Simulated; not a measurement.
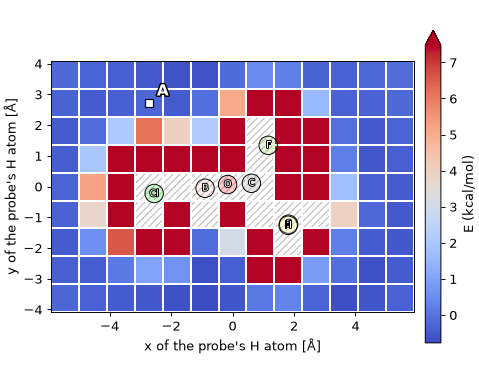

CHBClFOS (SMILES FC1(S)OB1Cl) with the probe H. The probe is moved over the molecule's main plane. First axis: x of the probe's H atom. Second axis: y of the probe's H atom. Nothing is relaxed (molecule and probe rigid). The scan uses a 13 × 9 grid. At 13 points there is no value (left out of the scan, as a rule where atoms come close). Energies are in kcal/mol, from molecule and probe far apart, each relaxed in its own basis (no counterpoise correction). Energies and slopes of some neighbouring points disagree (a jump in structure or state, or too coarse a mesh). Computed with UKS PBE-D4/def2-SVPD.

Drawn: one coloured cell a grid point, labelled circles for the molecule's atoms, projected on the plane, one colour for all values above the top of the scale, hatched blanks where no value was computed, the point A.

Which way does the force act at A, and how strong is it?

Answer. A, at x of the probe's H atom = −2.73 Å, y of the probe's H atom = 2.73 Å, is not a stationary point. The computed force is 0.061 eV/Å in the plane, pointing up in the picture (components −0.001 and 0.061 eV/Å).

Run time: the run behind this (8 atoms in its input) took 26 min of wall time on one thread of Arm Neoverse V2. Launch command: `dft run input.yaml --threads 1 --pin off --max-ram 2560MiB --backend cpu --events-out ev --progress --plain --runs-dir out`. The host was shared, and the program was a development build.
